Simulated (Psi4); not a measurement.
# C4F6 (SMILES FC1=C(F)C(F)(F)C1(F)F): B3LYP/6-31G(d) (Cartesian functions)

Aim: the vertical ionisation energy of C4F6 at B3LYP/6-31G* (Cartesian functions), from 2 runs. 

The results are computed with Psi4 1.11.

### 1 The structure to begin with

The species is C4F6 (10 atoms), meant as a singlet with charge 0. SMILES: `FC1=C(F)C(F)(F)C1(F)F`. The coordinates come from a PBE0-D4/def2-TZVP relaxation.

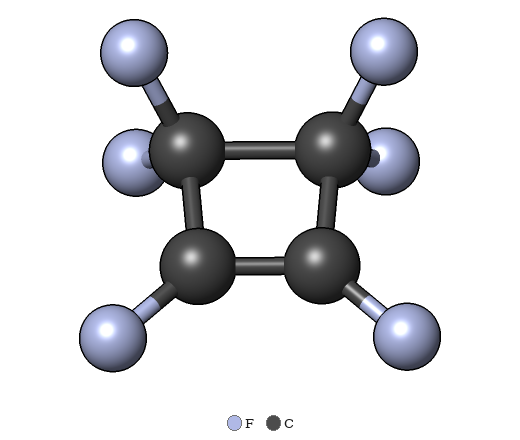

The structure, seen from a chosen angle (fluorine light blue, carbon dark grey).

### 2 Energy and forces at B3LYP/6-31G(d) (Cartesian functions)

The input, c4f6.xyz:

```xyz
10
C4F6
F     -0.072120    -2.316230     0.763630
C     -0.087540    -1.109800     0.277030
C     -0.606330    -0.538520    -0.811440
F     -1.305940    -0.957560    -1.825060
C     -0.097240     0.828870    -0.479530
F     -1.021680     1.768480    -0.236800
F      0.801770     1.353470    -1.323900
C      0.512470     0.157580     0.799350
F      0.026610     0.614420     1.961950
F      1.849980     0.199290     0.874760
```

The input, calc.py:

```python
import psi4

psi4.set_memory('2200 MB')
psi4.set_num_threads(1)
psi4.core.set_output_file('c4f6.out', False)

with open('c4f6.xyz') as f:
    atoms = ''.join(f.readlines()[2:])
m = psi4.geometry('0 1\n' + atoms + 'symmetry c1')

options = {'basis': '6-31G*', 'puream': False, 'e_convergence': 1e-09, 'd_convergence': 1e-08, 'scf_type': 'pk', 'dft_radial_points': 99, 'dft_spherical_points': 590}
psi4.set_options(options)

energy_value, wavefunction = psi4.gradient("b3lyp", return_wfn=True)
psi4.oeprop(wavefunction, "MAYER_INDICES", "LOWDIN_CHARGES", "WIBERG_LOWDIN_INDICES")
print('gradient / Eh bohr^-1')
print(energy_value.np.round(6))
print(f'energy = {wavefunction.energy():.10f} Eh')
for k, v in sorted(psi4.core.scalar_variables().items()):
    print(f'{k:45s} {v:18.10f}')
```

Command:

```sh
python calc.py
```

c4f6.out:

```text
[...]
  Running in c1 symmetry.
[...]
  Nuclear repulsion =  597.085670725321961
[...]
  Multiplicity = 1
[...]
  Nalpha       = 39
  Nbeta        = 39
[...]
    Number of basis functions: 150
[...]
   @RKS iter   1:  -751.26283666292602    1.38119e-01   3.75465e-03 ADIIS/DIIS
[...]
   @RKS iter  10:  -751.37016953555542   -2.09184e-11   6.51731e-09 DIIS
[...]
    Orbital Energies [Eh]
    ---------------------
    Doubly Occupied:
       1A    -24.768778     2A    -24.768776     3A    -24.732149
       4A    -24.732146     5A    -24.732140     6A    -24.732137
       7A    -10.385818     8A    -10.385670     9A    -10.321653
      10A    -10.320798    11A     -1.297747    12A     -1.288061
      13A     -1.287605    14A     -1.276346    15A     -1.227090
      16A     -1.217737    17A     -0.934083    18A     -0.714937
      19A     -0.705345    20A     -0.633558    21A     -0.625707
      22A     -0.598539    23A     -0.594932    24A     -0.565288
      25A     -0.557412    26A     -0.556323    27A     -0.524653
      28A     -0.501003    29A     -0.483686    30A     -0.479166
      31A     -0.468692    32A     -0.451099    33A     -0.433585
      34A     -0.426136    35A     -0.414957    36A     -0.410918
[...]
  @RKS Final Energy:  -751.37016953555542
   => Energetics <=
    Nuclear Repulsion Energy =            597.0856707253219611
    One-Electron Energy =               -2228.7143937906657811
    Two-Electron Energy =                 948.6152076181263055
    DFT Exchange-Correlation Energy =     -68.3566540883378764
    Empirical Dispersion Energy =           0.0000000000000000
    VV10 Nonlocal Energy =                  0.0000000000000000
    Total Energy =                       -751.3701695355554193
[...]
 Multipole Moments:
 ------------------------------------------------------------------------------------
     Multipole            Electronic (a.u.)      Nuclear  (a.u.)        Total (a.u.)
 ------------------------------------------------------------------------------------
 L = 1.  Multiply by 2.5417464519 to convert [e a0] to [Debye]
 Dipole X            :          0.0027003           -0.1947142           -0.1920140
 Dipole Y            :          0.0063723           -0.4625295           -0.4561572
 Dipole Z            :          0.0020425           -0.1499575           -0.1479150
 Magnitude           :                                                    0.5165536
[...]
  -Total Gradient:
     Atom            X                  Y                   Z
    ------   -----------------  -----------------  -----------------
       1       -0.000062872373     0.015902515674    -0.006177602178
       2       -0.001076334908    -0.006542562892     0.000705839856
       3       -0.003373258479    -0.004014312667    -0.004129201723
       4        0.009175389406     0.005737215593     0.013196968501
       5       -0.000710066341     0.005295610701    -0.003191732091
       6        0.008927590715    -0.008059229910    -0.003764138989
       7       -0.009554499534    -0.003854204910     0.007259275272
       8        0.003318158648     0.000882929316     0.005188632988
       9        0.005927060495    -0.004760435831    -0.010048000072
      10       -0.012556214432    -0.000551877451     0.000971448982
[...]
```

On the terminal:

```text
gradient / Eh bohr^-1
[[-6.3000e-05  1.5903e-02 -6.1780e-03]
 [-1.0760e-03 -6.5430e-03  7.0600e-04]
 [-3.3730e-03 -4.0140e-03 -4.1290e-03]
 [ 9.1750e-03  5.7370e-03  1.3197e-02]
 [-7.1000e-04  5.2960e-03 -3.1920e-03]
 [ 8.9280e-03 -8.0590e-03 -3.7640e-03]
 [-9.5540e-03 -3.8540e-03  7.2590e-03]
 [ 3.3180e-03  8.8300e-04  5.1890e-03]
 [ 5.9270e-03 -4.7600e-03 -1.0048e-02]
 [-1.2556e-02 -5.5200e-04  9.7100e-04]]
energy = -751.3701695356 Eh
CURRENT ENERGY                                   -751.3701695356
CURRENT REFERENCE ENERGY                         -751.3701695356
DD SOLVATION ENERGY                                 0.0000000000
DFT FUNCTIONAL TOTAL ENERGY                      -751.3701695356
DFT TOTAL ENERGY                                 -751.3701695356
DFT VV10 ENERGY                                     0.0000000000
DFT XC ENERGY                                     -68.3566540883
GRID ELECTRONS ALPHA                               38.9999998564
GRID ELECTRONS BETA                                38.9999998564
GRID ELECTRONS TOTAL                               77.9999997127
NUCLEAR REPULSION ENERGY                          597.0856707253
ONE-ELECTRON ENERGY                             -2228.7143937907
PCM POLARIZATION ENERGY                             0.0000000000
PE ENERGY                                           0.0000000000
SCF ITERATION ENERGY                             -751.3701695356
SCF ITERATIONS                                     10.0000000000
SCF TOTAL ENERGY                                 -751.3701695356
TWO-ELECTRON ENERGY                               948.6152076181
XC GRID RADIAL POINTS                              99.0000000000
XC GRID SPHERICAL POINTS                          590.0000000000
XC GRID TOTAL POINTS                           542235.0000000000
```

Wall time 83 s (1 thread of Intel Xeon Platinum 8259CL at 2.50GHz (Skylake/Cascade Lake), shared host); peak memory 1.4 GiB.

### 3 The doublet cation

The input, calc.inp:

```
memory 2200 MB

molecule m {
  1 2
  F
  C 1 r2
  C 2 r3 1 a3
  F 3 r4 2 a4 1 d4
  C 3 r5 4 a5 2 d5
  F 5 r6 3 a6 4 d6
  F 5 r7 6 a7 3 d7
  C 2 r8 1 a8 3 d8
  F 8 r9 2 a9 1 d9
  F 8 r10 9 a10 2 d10

  r2 = 1.300958
  r3 = 1.334268
  a3 = 134.97406
  r4 = 1.300951
  a4 = 134.97424
  d4 = -0.00045
  r5 = 1.49636
  a5 = 130.55078
  d5 = -179.99845
  r6 = 1.340289
  a6 = 116.49619
  d6 = 64.37957
  r7 = 1.340293
  a7 = 107.59813
  d7 = 132.92868
  r8 = 1.496356
  a8 = 130.55089
  d8 = -179.99437
  r9 = 1.340299
  a9 = 116.49488
  d9 = -64.37534
  r10 = 1.340283
  a10 = 107.59815
  d10 = -132.92858
  symmetry c1
}

set reference uks
set puream false
set e_convergence 1e-09
set d_convergence 1e-08
set scf_type pk
set dft_radial_points 99
set dft_spherical_points 590
set maxiter 100

e, wfn = gradient("b3lyp/6-31G*", return_wfn=True)
oeprop(wfn, "DIPOLE", "LOWDIN_CHARGES", "MULLIKEN_CHARGES", title="B3LYP")
print_variables()
```

Command:

```sh
psi4 calc.inp calc.out -n 1
```

calc.out:

```text
[...]
  Running in c1 symmetry.
[...]
  Nuclear repulsion =  597.085645377718492
[...]
  Multiplicity = 2
[...]
  Nalpha       = 39
  Nbeta        = 38
[...]
    Number of basis functions: 150
[...]
   @UKS iter   1:  -750.88645958429970    5.14495e-01   3.25283e-03 DIIS/ADIIS
[...]
   @UKS iter  13:  -750.96787643966445   -9.89075e-12   9.55409e-09 DIIS
[...]
   @S^2 Observed:                7.518481424E-01
[...]
    Orbital Energies [Eh]
    ---------------------
    Alpha Occupied:
       1A    -25.057644     2A    -25.057641     3A    -24.952890
       4A    -24.952887     5A    -24.952881     6A    -24.952880
       7A    -10.637632     8A    -10.636755     9A    -10.622585
      10A    -10.622438    11A     -1.571049    12A     -1.563824
      13A     -1.510905    14A     -1.493829    15A     -1.443159
      16A     -1.433434    17A     -1.226744    18A     -0.976453
      19A     -0.961223    20A     -0.880335    21A     -0.874862
      22A     -0.848659    23A     -0.836893    24A     -0.799068
      25A     -0.797929    26A     -0.787567    27A     -0.786389
      28A     -0.765356    29A     -0.738385    30A     -0.720739
      31A     -0.679951    32A     -0.662023    33A     -0.655759
      34A     -0.644777    35A     -0.643024    36A     -0.634127
[...]
  @UKS Final Energy:  -750.96787643966445
   => Energetics <=
    Nuclear Repulsion Energy =            597.0856453777184925
    One-Electron Energy =               -2209.8415714381262660
    Two-Electron Energy =                 929.7544853614034537
    DFT Exchange-Correlation Energy =     -67.9664357406601880
    Empirical Dispersion Energy =           0.0000000000000000
    VV10 Nonlocal Energy =                  0.0000000000000000
    Total Energy =                       -750.9678764396644510
[...]
  -Total Gradient:
     Atom            X                  Y                   Z
    ------   -----------------  -----------------  -----------------
       1       -0.000002104055     0.006195665588    -0.031564577502
       2        0.000009765587    -0.054077592896     0.110620633432
       3       -0.000006590500     0.110663555909    -0.053979780046
       4       -0.000000280046    -0.031564019923     0.006167550893
       5        0.000008429338    -0.019278852673    -0.049017193683
       6       -0.000821298854     0.004174007979     0.014376139498
       7        0.000821301898     0.004176254113     0.014373314016
       8       -0.000013373264    -0.049001460170    -0.019321710605
       9       -0.000819380124     0.014371499514     0.004187629807
      10        0.000823540137     0.014369789000     0.004186997898
[...]
 Multipole Moments:
 ------------------------------------------------------------------------------------
     Multipole            Electronic (a.u.)      Nuclear  (a.u.)        Total (a.u.)
 ------------------------------------------------------------------------------------
 L = 1.  Multiply by 2.5417464519 to convert [e a0] to [Debye]
 Dipole X            :          0.0000133            0.0000241            0.0000374
 Dipole Y            :         -0.7411103           -0.3701964           -1.1113067
 Dipole Z            :         -0.7417655           -0.3705253           -1.1122907
 Magnitude           :                                                    1.5723210
[...]
  Mulliken Charges: (a.u.)
   Center  Symbol    Alpha    Beta     Spin     Total
       1     F     4.59870  4.47451  0.12419 -0.07320
       2     C     2.96051  2.62496  0.33555  0.41453
       3     C     2.96051  2.62496  0.33555  0.41453
       4     F     4.59870  4.47450  0.12419 -0.07320
       5     C     2.72028  2.74161 -0.02133  0.53811
       6     F     4.61025  4.57946  0.03079 -0.18971
       7     F     4.61026  4.57947  0.03079 -0.18973
       8     C     2.72028  2.74161 -0.02133  0.53811
       9     F     4.61026  4.57947  0.03080 -0.18973
      10     F     4.61025  4.57946  0.03079 -0.18971
[...]
```

Wall time 2.2 min (1 thread of Intel Xeon Platinum 8259CL at 2.50GHz (Skylake/Cascade Lake), shared host); peak memory 1.4 GiB.

### 4 Outcome

At B3LYP/6-31G* (Cartesian functions):

```
                                          quantity          value
                        singlet C4F6: total energy  -751.37017 Eh
                       singlet C4F6: dipole moment         1.31 D
                         singlet C4F6: HOMO energy       -8.27 eV
                         singlet C4F6: LUMO energy       -0.65 eV
                       singlet C4F6: HOMO–LUMO gap        7.62 eV
            singlet C4F6: largest force on an atom     0.878 eV/Å
                      doublet cation: total energy  -750.96788 Eh
doublet cation: HOMO energy (highest over α and β)      -15.21 eV
 doublet cation: LUMO energy (lowest over α and β)      -13.60 eV
                              doublet cation: ⟨S²⟩          0.752
          doublet cation: largest force on an atom     6.332 eV/Å
vertical ionisation energy (to the doublet cation)      10.947 eV
```

In words: Removing an electron at fixed nuclei costs 10.95 eV (1056 kJ/mol). The largest force (singlet C4F6) is 0.88 eV/Å: the shape isn't a stationary point for this species at this level. The negative HOMO energy of the first species, 8.27 eV, lies 2.68 eV below that difference. Mulliken charges (doublet cation) run from -0.19 on F7 to +0.54 on C5.
